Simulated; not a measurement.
**Molecular dynamics, with input and output: ZnO (part 1 of 3)**

System: ZnO (P6₃mc, 16 atoms in the cell).
Method: DFT, PBE, plane waves, PAW, no spin polarisation.

The structure was built on a prototype by a generator. The geometry comes from this level: r2SCAN. It belongs to a series of runs on one base structure; here: NVT, Nosé–Hoover thermostat at 800 K.

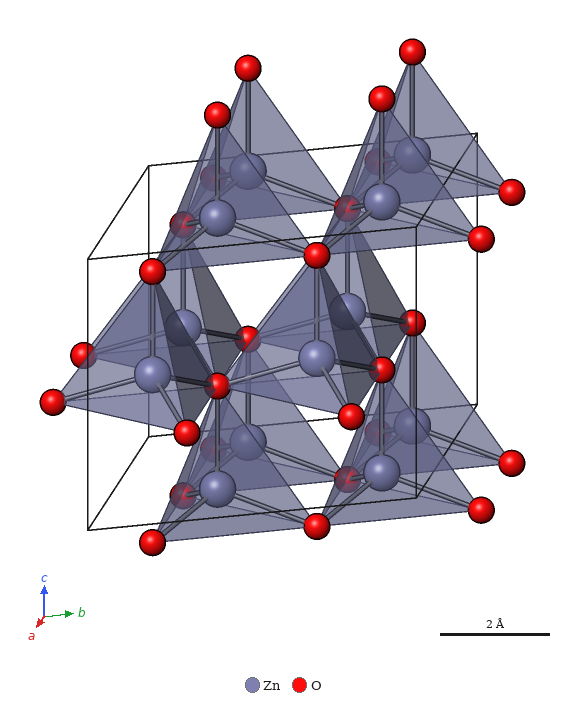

Figure 1. The structure as given in the input (polyhedral view of the cell of the calculation, seen slightly off an axis; polyhedra are completed across the faces of the cell). An atom can appear more than once, as a periodic image.

Input
```yaml
crystal:
  lattice:
    - [6.4706817281, 1.0e-10, 0.0]
    - [-3.2353408642, 5.6037747563, 0.0]
    - [0.0, 0.0, 5.2109518316]
  atoms:
    - { symbol: Zn, position: [0.1666666667, 0.3333333333, -0.0023477534] }
    - { symbol: Zn, position: [0.3333333333, 0.1666666667, 0.4976522466] }
    - { symbol: O, position: [0.1666666667, 0.3333333333, 0.3773477534] }
    - { symbol: O, position: [0.3333333333, 0.1666666667, 0.8773477534] }
    - { symbol: Zn, position: [0.1666666667, 0.8333333333, -0.0023477534] }
    - { symbol: Zn, position: [0.3333333333, 0.6666666667, 0.4976522466] }
    - { symbol: O, position: [0.1666666667, 0.8333333333, 0.3773477534] }
    - { symbol: O, position: [0.3333333333, 0.6666666667, 0.8773477534] }
    - { symbol: Zn, position: [0.6666666667, 0.3333333333, -0.0023477534] }
    - { symbol: Zn, position: [0.8333333333, 0.1666666667, 0.4976522466] }
    - { symbol: O, position: [0.6666666667, 0.3333333333, 0.3773477534] }
    - { symbol: O, position: [0.8333333333, 0.1666666667, 0.8773477534] }
    - { symbol: Zn, position: [0.6666666667, 0.8333333333, -0.0023477534] }
    - { symbol: Zn, position: [0.8333333333, 0.6666666667, 0.4976522466] }
    - { symbol: O, position: [0.6666666667, 0.8333333333, 0.3773477534] }
    - { symbol: O, position: [0.8333333333, 0.6666666667, 0.8773477534] }
kpoints:
  mp_grid: { grid: [3, 3, 4] }
hamiltonian:
  xc: pbe
scf:
  occupations: { method: fermi_dirac, width: 0.069 }
md:
  ensemble: nvt_nose_hoover
  temperature: 800
  timestep: 3.0
  n_steps: 20
  initial_velocities: maxwell_boltzmann
  seed: 9155
```

Machine: 4 threads of Arm Neoverse V1, 112 GiB of memory available, shared host.

Launched with:
```bash
dft run input.yaml --threads 4 --pin off --max-ram 3686MiB --backend cpu --events-out ev --progress --plain --runs-dir out
```

Log
```
Warning: md: disabling space-group detection — thermal motion breaks the input geometry's symmetry, so no spatial operation reduces the k-mesh or symmetrises the density; time reversal is kept, so that k and −k are solved as one point where they differ and the mesh holds both, and exact exchange and, on two spinor components, a DFT+U term hold to it where the run has them: on two components no moment then forms, and a state that bears one, which a typed moment (crystal.atoms[].spin; refused beside efield: under a hybrid functional) reaches, can lie lower, under hf by electronvolts; crystal.symmetry.detect: false (a key that needs symmetry detection or time reversal refuses this as the deck is read) with time_reversal: false beside it drops time reversal too
Engine: dft, aarch64-unknown-linux-gnu
Pseudopotentials: kind: paw
Pseudopotential: Zn, paw, valence charge 12, recommended cutoff 420 eV (normal), Zn.paw
Pseudopotential: O, paw, valence charge 6, recommended cutoff 420 eV (normal), O.paw
Functional definition: PBE
  parameter kappa = 0.804
  parameter beta = 0.06672455060314922
  exchange = pbe_x(kappa = kappa, mu = beta*pi^2/3)
  correlation = pbe_c(beta = beta)
Crystal: 16 atoms, lattice volume = 188.950 Å³
Basis set: ecut = 420 eV, 3713 PW (Γ), exchange–correlation on 90×90×72 points (8 copies of the dense FFT grid, shifted against one another)
Bands: 88, of which v1, the nominal top of the filled ones, is band 72 counted from 1 (71 counted from 0)
Symmetry: 1 space group operations
k-points: 19 of 36 (time reversal used)
Non-local potential: Zn, projectors of the file, l = 0: 2, l = 1: 2, l = 2: 3, l = 3: 1
Non-local potential: O, projectors of the file, l = 0: 2, l = 1: 2, l = 2: 1
PAW form: soft (Blöchl's): semilocal exchange-correlation on the pseudo side does not see the compensation charge
PAW one-centre angular grid: Zn, 590 points (default); XC on 64 Gauss nodes
PAW one-centre angular grid: O, 110 points (default); XC on 64 Gauss nodes
Initial density: superposition of atomic densities (neutral atoms: chi_scale 0, normalization atom), corrected by the library's trained network
Initial wavefunctions: pseudopotential atomic-orbital guess
Functional: x = pbe(κ = 0.804, μ = 0.2195149727645171), c = pbe(β = 0.06672455060314922)
SCF iter   1: F=—  HF=-31094.606910 eV  |F-HF|=—  |Δ(HF+E_count)|=         —  Δρ=7.53e-4  dr2=3.95e-4  ethr=1.77e-3  ⟨swp⟩=5.9  Hψ=6006  notcnv=0  defer=6
preconditioner: auto → Resta (q_TF=auto, 2.608 Å⁻¹)  ε∞=7.5  [insulator: Δε(μ)=0.810 eV  Ē_g=12.718 eV  σ=0.069 eV  W_gap=0.99  n_scr=58 (ndim 8)  ℏωp=32.4 eV  f_vac=0.036  D(μ)=0.01/eV (n_scr^D=0)  ε∞_Penn≈7.5]
SCF iter   2: F=—  HF=-31094.612981 eV  |F-HF|=—  |Δ(HF+E_count)|=   6.07e-3  Δρ=4.65e-4  dr2=1.59e-4  ethr=2.74e-7  ⟨swp⟩=2.9  Hψ=4109  notcnv=0  defer=42
SCF iter   3: F=—  HF=-31094.613212 eV  |F-HF|=—  |Δ(HF+E_count)|=   2.31e-4  Δρ=2.84e-4  dr2=6.68e-5  ethr=1.10e-7  ⟨swp⟩=2.0  Hψ=2703  notcnv=0  defer=42
SCF iter   4: F=—  HF=-31094.613536 eV  |F-HF|=—  |Δ(HF+E_count)|=   3.23e-4  Δρ=1.73e-4  dr2=4.18e-5  ethr=4.64e-8  ⟨swp⟩=2.0  Hψ=2872  notcnv=0  defer=42
SCF iter   5: F=—  HF=-31094.613513 eV  |F-HF|=—  |Δ(HF+E_count)|=   2.24e-5  Δρ=4.88e-5  dr2=3.15e-6  ethr=2.91e-8  ⟨swp⟩=2.0  Hψ=2719  notcnv=0  defer=42
SCF iter   6: F=—  HF=-31094.613488 eV  |F-HF|=—  |Δ(HF+E_count)|=   2.52e-5  Δρ=1.43e-5  dr2=2.40e-7  ethr=2.19e-9  ⟨swp⟩=2.0  Hψ=2760  notcnv=0  defer=42
SCF iter   7: F=-31094.613489 eV  HF=-31094.613489 eV  |F-HF|=9.67e-9  |Δ(HF+E_count)|=   5.85e-7  Δρ=2.46e-6  dr2=1.21e-8  ethr=1.11e-11  ⟨swp⟩=3.0  Hψ=7015  notcnv=0
SCF 1 converged in 7 iterations: F = -31094.613489 eV  dr2 = 1.21e-8
  greatest PAW one-centre occupation: 0.987 electrons in one spin orbital (limit 2), on the Zn atom at site 13 (counted from 0), in its partial waves of l = 2
md step     0: t =     0.00 fs  T =   800.0 K  F+E_penalty+E_count = -31094.61348859 eV  E_kin = 1.551120 eV  conserved = -31093.06236860 eV  (7 SCF iters)
Initial density: handed on by an earlier stage of this run
Initial wavefunctions: those handed on with the density
iter 1 solved again at ethr=1.18e-5 eV; its pass at ethr=3.10e-3 eV (dr2=1.70e-2 eV) is discarded
SCF iter   1: F=—  HF=-31094.564200 eV  |F-HF|=—  |Δ(HF+E_count)|=         —  Δρ=4.44e-3  dr2=1.72e-2  ethr=1.18e-5  ⟨swp⟩=2.7  Hψ=9232  notcnv=0
preconditioner: auto → Resta (q_TF=auto, 2.608 Å⁻¹)  ε∞=7.5  [insulator: Δε(μ)=0.802 eV  Ē_g=12.713 eV  σ=0.069 eV  W_gap=0.99  n_scr=58 (ndim 8)  ℏωp=32.4 eV  f_vac=0.036  D(μ)=0.01/eV (n_scr^D=0)  ε∞_Penn≈7.5]
SCF iter   2: F=—  HF=-31094.558674 eV  |F-HF|=—  |Δ(HF+E_count)|=   5.53e-3  Δρ=2.18e-3  dr2=4.39e-3  ethr=1.18e-5  ⟨swp⟩=2.0  Hψ=2798  notcnv=0
SCF iter   3: F=—  HF=-31094.557529 eV  |F-HF|=—  |Δ(HF+E_count)|=   1.14e-3  Δρ=3.86e-4  dr2=2.76e-4  ethr=3.05e-6  ⟨swp⟩=2.0  Hψ=2801  notcnv=0
SCF iter   4: F=—  HF=-31094.557526 eV  |F-HF|=—  |Δ(HF+E_count)|=   3.82e-6  Δρ=2.34e-4  dr2=8.51e-5  ethr=1.92e-7  ⟨swp⟩=2.0  Hψ=2957  notcnv=0
SCF iter   5: F=—  HF=-31094.557569 eV  |F-HF|=—  |Δ(HF+E_count)|=   4.35e-5  Δρ=6.99e-5  dr2=1.16e-5  ethr=5.91e-8  ⟨swp⟩=2.0  Hψ=2888  notcnv=0
SCF iter   6: F=—  HF=-31094.557532 eV  |F-HF|=—  |Δ(HF+E_count)|=   3.73e-5  Δρ=4.49e-5  dr2=3.97e-6  ethr=8.07e-9  ⟨swp⟩=2.0  Hψ=2968  notcnv=0
SCF iter   7: F=—  HF=-31094.557531 eV  |F-HF|=—  |Δ(HF+E_count)|=   3.94e-7  Δρ=1.01e-5  dr2=3.25e-7  ethr=2.76e-9  ⟨swp⟩=2.1  Hψ=2824  notcnv=0
SCF iter   8: F=—  HF=-31094.557532 eV  |F-HF|=—  |Δ(HF+E_count)|=   5.53e-8  Δρ=6.56e-6  dr2=7.74e-8  ethr=2.26e-10  ⟨swp⟩=2.0  Hψ=2916  notcnv=0
SCF iter   9: F=-31094.557532 eV  HF=-31094.557532 eV  |F-HF|=5.35e-9  |Δ(HF+E_count)|=   7.59e-9  Δρ=2.54e-6  dr2=1.35e-8  ethr=1.11e-11  ⟨swp⟩=2.9  Hψ=6631  notcnv=0
SCF 2 converged in 9 iterations: F = -31094.557532 eV  dr2 = 1.35e-8
md step     1: t =     3.00 fs  T =   771.9 K  F+E_penalty+E_count = -31094.55753151 eV  E_kin = 1.496676 eV  conserved = -31093.06086754 eV  (9 SCF iters)
[... from here on the SCF iterations and repeated set-up lines of each step are left out, up to the last step ...]
SCF 3 converged in 9 iterations: F = -31094.407984 eV  dr2 = 1.04e-8
md step     2: t =     6.00 fs  T =   696.2 K  F+E_penalty+E_count = -31094.40798377 eV  E_kin = 1.349871 eV  conserved = -31093.05824236 eV  (9 SCF iters)
SCF 4 converged in 9 iterations: F = -31094.205233 eV  dr2 = 1.22e-8
md step     3: t =     9.00 fs  T =   593.5 K  F+E_penalty+E_count = -31094.20523342 eV  E_kin = 1.150789 eV  conserved = -31093.05497313 eV  (9 SCF iters)
SCF 5 converged in 9 iterations: F = -31094.000139 eV  dr2 = 1.08e-8
md step     4: t =    12.00 fs  T =   489.8 K  F+E_penalty+E_count = -31094.00013862 eV  E_kin = 0.949599 eV  conserved = -31093.05188552 eV  (9 SCF iters)
SCF 6 converged in 6 iterations: F = -31093.840471 eV  dr2 = 1.41e-8
md step     5: t =    15.00 fs  T =   409.0 K  F+E_penalty+E_count = -31093.84047140 eV  E_kin = 0.793071 eV  conserved = -31093.05002716 eV  (6 SCF iters)
SCF 7 converged in 4 iterations: F = -31093.754884 eV  dr2 = 1.54e-8
md step     6: t =    18.00 fs  T =   365.8 K  F+E_penalty+E_count = -31093.75488438 eV  E_kin = 0.709234 eV  conserved = -31093.05004477 eV  (4 SCF iters)
SCF 8 converged in 5 iterations: F = -31093.743300 eV  dr2 = 5.05e-9
md step     7: t =    21.00 fs  T =   360.2 K  F+E_penalty+E_count = -31093.74330015 eV  E_kin = 0.698385 eV  conserved = -31093.05166381 eV  (5 SCF iters)
SCF 9 converged in 5 iterations: F = -31093.780823 eV  dr2 = 1.28e-8
md step     8: t =    24.00 fs  T =   380.0 K  F+E_penalty+E_count = -31093.78082298 eV  E_kin = 0.736798 eV  conserved = -31093.05390256 eV  (5 SCF iters)
SCF 10 converged in 5 iterations: F = -31093.832223 eV  dr2 = 4.84e-9
md step     9: t =    27.00 fs  T =   407.7 K  F+E_penalty+E_count = -31093.83222289 eV  E_kin = 0.790406 eV  conserved = -31093.05577055 eV  (5 SCF iters)
SCF 11 converged in 9 iterations: F = -31093.867140 eV  dr2 = 1.19e-8
md step    10: t =    30.00 fs  T =   427.8 K  F+E_penalty+E_count = -31093.86714030 eV  E_kin = 0.829438 eV  conserved = -31093.05672880 eV  (9 SCF iters)
SCF 12 converged in 5 iterations: F = -31093.868926 eV  dr2 = 9.15e-9
md step    11: t =    33.00 fs  T =   431.8 K  F+E_penalty+E_count = -31093.86892604 eV  E_kin = 0.837208 eV  conserved = -31093.05670742 eV  (5 SCF iters)
SCF 13 converged in 5 iterations: F = -31093.836306 eV  dr2 = 8.70e-9
md step    12: t =    36.00 fs  T =   418.8 K  F+E_penalty+E_count = -31093.83630632 eV  E_kin = 0.811990 eV  conserved = -31093.05594298 eV  (5 SCF iters)
SCF 14 converged in 5 iterations: F = -31093.780051 eV  dr2 = 1.06e-8
md step    13: t =    39.00 fs  T =   394.0 K  F+E_penalty+E_count = -31093.78005072 eV  E_kin = 0.763918 eV  conserved = -31093.05483458 eV  (5 SCF iters)
SCF 15 converged in 5 iterations: F = -31093.716840 eV  dr2 = 1.10e-8
md step    14: t =    42.00 fs  T =   365.7 K  F+E_penalty+E_count = -31093.71684010 eV  E_kin = 0.709059 eV  conserved = -31093.05383049 eV  (5 SCF iters)
SCF 16 converged in 5 iterations: F = -31093.662224 eV  dr2 = 4.45e-9
md step    15: t =    45.00 fs  T =   341.7 K  F+E_penalty+E_count = -31093.66222387 eV  E_kin = 0.662537 eV  conserved = -31093.05330951 eV  (5 SCF iters)
SCF 17 converged in 5 iterations: F = -31093.624655 eV  dr2 = 8.44e-9
md step    16: t =    48.00 fs  T =   326.3 K  F+E_penalty+E_count = -31093.62465520 eV  E_kin = 0.632708 eV  conserved = -31093.05345085 eV  (5 SCF iters)
SCF 18 converged in 4 iterations: F = -31093.602655 eV  dr2 = 1.40e-8
md step    17: t =    51.00 fs  T =   318.9 K  F+E_penalty+E_count = -31093.60265499 eV  E_kin = 0.618360 eV  conserved = -31093.05413842 eV  (4 SCF iters)
SCF 19 converged in 5 iterations: F = -31093.586525 eV  dr2 = 4.19e-9
md step    18: t =    54.00 fs  T =   314.8 K  F+E_penalty+E_count = -31093.58652548 eV  E_kin = 0.610295 eV  conserved = -31093.05498620 eV  (5 SCF iters)
SCF 20 converged in 5 iterations: F = -31093.564201 eV  dr2 = 1.14e-8
md step    19: t =    57.00 fs  T =   307.9 K  F+E_penalty+E_count = -31093.56420070 eV  E_kin = 0.596915 eV  conserved = -31093.05550435 eV  (5 SCF iters)
iter 1 solved again at ethr=4.06e-6 eV; its pass at ethr=3.10e-3 eV (dr2=5.85e-3 eV) is discarded
SCF iter   1: F=—  HF=-31093.530316 eV  |F-HF|=—  |Δ(HF+E_count)|=         —  Δρ=2.67e-3  dr2=5.70e-3  ethr=4.06e-6  ⟨swp⟩=2.6  Hψ=8802  notcnv=0
preconditioner: auto → Resta (q_TF=auto, 2.608 Å⁻¹)  ε∞=7.7  [insulator: Δε(μ)=0.773 eV  Ē_g=12.569 eV  σ=0.069 eV  W_gap=0.99  n_scr=58 (ndim 8)  ℏωp=32.4 eV  f_vac=0.031  D(μ)=0.01/eV (n_scr^D=0)  ε∞_Penn≈7.7]
SCF iter   2: F=—  HF=-31093.529051 eV  |F-HF|=—  |Δ(HF+E_count)|=   1.27e-3  Δρ=1.34e-3  dr2=1.51e-3  ethr=3.96e-6  ⟨swp⟩=2.0  Hψ=2933  notcnv=0
SCF iter   3: F=—  HF=-31093.528883 eV  |F-HF|=—  |Δ(HF+E_count)|=   1.68e-4  Δρ=4.77e-4  dr2=3.70e-4  ethr=1.05e-6  ⟨swp⟩=2.0  Hψ=2909  notcnv=0
SCF iter   4: F=—  HF=-31093.528822 eV  |F-HF|=—  |Δ(HF+E_count)|=   6.11e-5  Δρ=1.27e-4  dr2=3.73e-5  ethr=2.57e-7  ⟨swp⟩=2.0  Hψ=2931  notcnv=0
SCF iter   5: F=—  HF=-31093.528747 eV  |F-HF|=—  |Δ(HF+E_count)|=   7.52e-5  Δρ=7.29e-5  dr2=8.14e-6  ethr=2.59e-8  ⟨swp⟩=2.0  Hψ=2928  notcnv=0
SCF iter   6: F=—  HF=-31093.528708 eV  |F-HF|=—  |Δ(HF+E_count)|=   3.85e-5  Δρ=2.15e-5  dr2=9.37e-7  ethr=5.65e-9  ⟨swp⟩=2.0  Hψ=2888  notcnv=0
SCF iter   7: F=—  HF=-31093.528709 eV  |F-HF|=—  |Δ(HF+E_count)|=   3.40e-7  Δρ=9.10e-6  dr2=1.74e-7  ethr=6.51e-10  ⟨swp⟩=2.0  Hψ=2888  notcnv=0
SCF iter   8: F=—  HF=-31093.528709 eV  |F-HF|=—  |Δ(HF+E_count)|=   3.09e-8  Δρ=6.47e-6  dr2=6.99e-8  ethr=1.21e-10  ⟨swp⟩=2.0  Hψ=3040  notcnv=0
SCF iter   9: F=-31093.528709 eV  HF=-31093.528709 eV  |F-HF|=1.12e-9  |Δ(HF+E_count)|=   5.64e-9  Δρ=1.33e-6  dr2=5.18e-9  ethr=1.11e-11  ⟨swp⟩=2.2  Hψ=6037  notcnv=0
SCF 21 converged in 9 iterations: F = -31093.528709 eV  dr2 = 5.18e-9
md step    20: t =    60.00 fs  T =   294.7 K  F+E_penalty+E_count = -31093.52870871 eV  E_kin = 0.571457 eV  conserved = -31093.05530789 eV  (9 SCF iters)
```

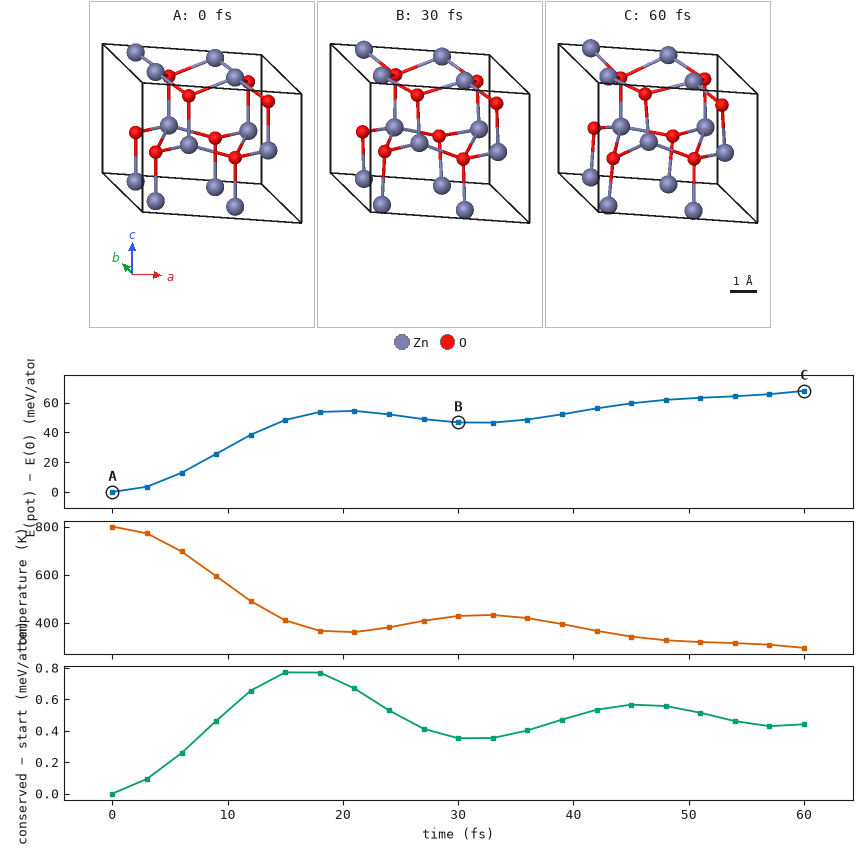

Figure 2. Frames of the molecular dynamics (ball-and-stick, simulation cell, seen slightly off an axis) above the curves, on which the letters mark them. The trajectory kept here has 21 frames over 60 fs. The temperature starts at 800 K, ranges from 295 to 800 K and averages 358 K over the second half. The potential energy ends 67.8 meV/atom above its first value. The conserved quantity stays within 0.77 meV/atom. With the common drift removed, the root-mean-square displacement is 0.21 Å.

```
SCF converged after 9 iterations
Free energy (F): -31093.528709 eV
Harris-Foulkes:  -31093.528709 eV  (|F-HF|=1.12e-9)
Internal energy: -31093.528302 eV  (E = F + TS)
E sigma→0 (E₀):  -31093.528505 eV
Entropy (-TS):   -0.000407 eV (-0.025 meV/atom)
Fermi energy:    7.713643 eV
--- Per-component energies (eV) ---
  E_band       = 269.220188
  E_kinetic    = 2447.367973
  E_local      = -15931.465903  (includes V_loc(G=0)·N_el)
  E_nonlocal   = 5339.061387
  E_hartree    = 6543.876704
  E_xc         = -1680.540619
  E_vxc        = -1160.380888  (∫ρ·V_xc dr)
  E_paw        = -15919.305302  (= ΣΔE_a)
  E_vpaw       = -3513.132294  (= ΣTr[D̂ρ^β])
  E_aug_tail   = 0.016639  (compensation charges beyond the density's cutoff)
  E_ewald      = -11892.539181
  E_smearing   = -0.000407  (= −TS)
  E_closure    = 0.000000  (closes the sum)
  Σ components = -31093.528709   (vs F -31093.528709, Δ=0.00e0)
```

Timing: the PBE dynamics run behind this (16 atoms in its input) took 2.9 min on 4 threads of Arm Neoverse V1. The machine was shared, and the program was a development build.
